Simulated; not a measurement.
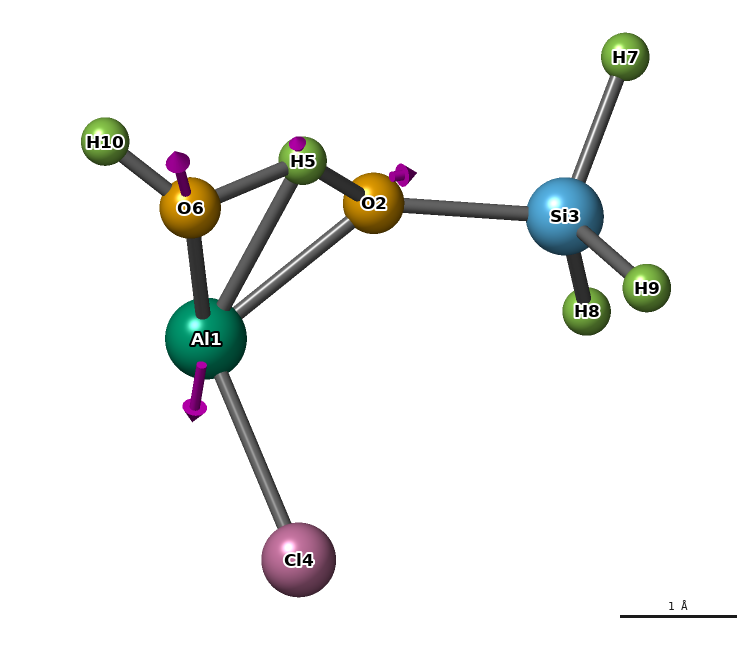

Arrows show the forces on the atoms, 1 Å of arrow for 1 eV/Å; forces under a tenth of the largest aren't drawn. Charge 0, doublet. Level of theory: PBE0-D4/def2-SVP.

Q: Which bond do the forces act along most?

A: Al1–O6, now 1.826 Å: the forces push its atoms apart, so a first step downhill lengthens it.

List the force components in the frame of the picture (x right, y up, z towards the viewer), in eV/Å.

| atom | Fx | Fy | Fz |
| --- | --- | --- | --- |
| Al1 | −0.08 | −0.50 | −0.48 |
| O2 | 0.22 | 0.04 | −0.16 |
| Si3 | 0.00 | 0.02 | 0.00 |
| Cl4 | −0.01 | 0.00 | 0.00 |
| H5 | −0.03 | 0.09 | 0.12 |
| O6 | −0.10 | 0.36 | 0.52 |
| H7 | 0.00 | 0.00 | 0.00 |
| H8 | −0.01 | 0.00 | 0.00 |
| H9 | 0.00 | 0.00 | 0.00 |
| H10 | 0.00 | 0.00 | 0.00 |

Run time: the PBE0-D4/def2-SVP run behind this (10 atoms in its input) took 73 s of wall time on 4 threads of AMD EPYC 7R13. The host was shared, so the time is rough. The program was a development build.
